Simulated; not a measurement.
System: Sn2P4Pb.

Input file:

```
crystal:
  lattice:
    - [3.3560188104, 0.0, 0.0]
    - [0.0, 1.7275691627, 12.9088547822]
    - [0.0, -1.7275691627, 12.9088547822]
  atoms:
    - { symbol: Sn, position: [0.0, 0.1130061639, 0.1130061639] }
    - { symbol: Sn, position: [0.5, 0.9177954922, 0.9177954922] }
    - { symbol: P, position: [0.0, 0.4901815428, 0.4901815428] }
    - { symbol: P, position: [0.5, 0.5480653682, 0.5480653682] }
    - { symbol: P, position: [0.0, 0.7192299403, 0.7192299403] }
    - { symbol: P, position: [0.5, 0.2030191376, 0.2030191376] }
    - { symbol: Pb, position: [0.0, 0.323701855, 0.323701855] }
kpoints:
  mp_grid: { grid: [8, 8, 8] }
  band_path:
    path:
      - [0.0, 0.0, 0.0]
      - [0.0, 0.5, 0.5]
      - [0.0, 0.7455225013, 0.2544774987]
      - [0.0, 0.2544774987, -0.2544774987]
      - [0.5, 0.0, 0.0]
      - [0.5, 0.2544774987, -0.2544774987]
      - [0.5, 0.7455225013, 0.2544774987]
      - [0.5, 0.5, 0.5]
      - [0.0, 0.5, 0.0]
    npoints: 1
hamiltonian:
  xc: r2scan
  dispersion: rvv10
scf:
  occupations: { method: fermi_dirac, width: 0.03 }
  n_extra_bands: 5
output:
  forces: true
  stress: true
  eigenvalues: true
  write_density: true
  write_potential: true
  elf: true
  volumetric_format: npy
```

Launched as:

```sh
dft run input.yaml --threads 4 --pin off --max-ram 4608MiB --backend cpu --events-out ev --progress --plain --runs-dir out
```

Below, planes, directions and counts refer to the conventional cell (a = 3.36 Å, b = 3.46 Å, c = 25.82 Å, α = 90.00°, β = 90.00°, γ = 90.00°).

Space group Amm2; a cell that goes back to a database of computed crystals (as listed there, or changed since), not necessarily the ambient phase; started from the Nd2Sn4Rh-38 prototype, which need not be the ambient phase.

These are results of an electronic-structure code, DFT, r2SCAN+rVV10, plane waves, PAW, not measurements.

**What will maps of the valence pseudo-density and electron localisation function show?**

P–P (2.44 Å): the density is about 0.51 e/Å³ at the midpoint; the ELF peaks at about 0.85 between the atoms.
Sn–P (2.93 Å): the density is about 0.24 e/Å³ at the midpoint; the ELF peaks at about 0.85 in the valence shell of P, 0.8 Å from its nucleus, and drops to about 0.30 between the two atoms.

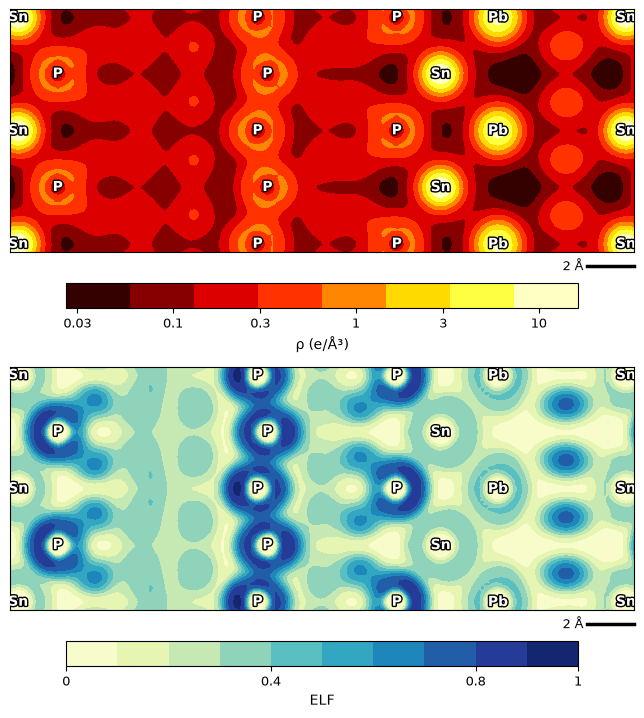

Computed valence pseudo-density and electron localisation function on the (110) plane of the conventional cell, in this order. 

The density is the valence pseudo-density of a PAW calculation; it isn't the true density close to the nuclei.

The r2SCAN+rVV10 single point behind this (7 atoms in its input) needed 61 s on 4 threads of Arm Neoverse V1, with a peak memory of 1.2 GiB. The host was shared, and the program was a development build.
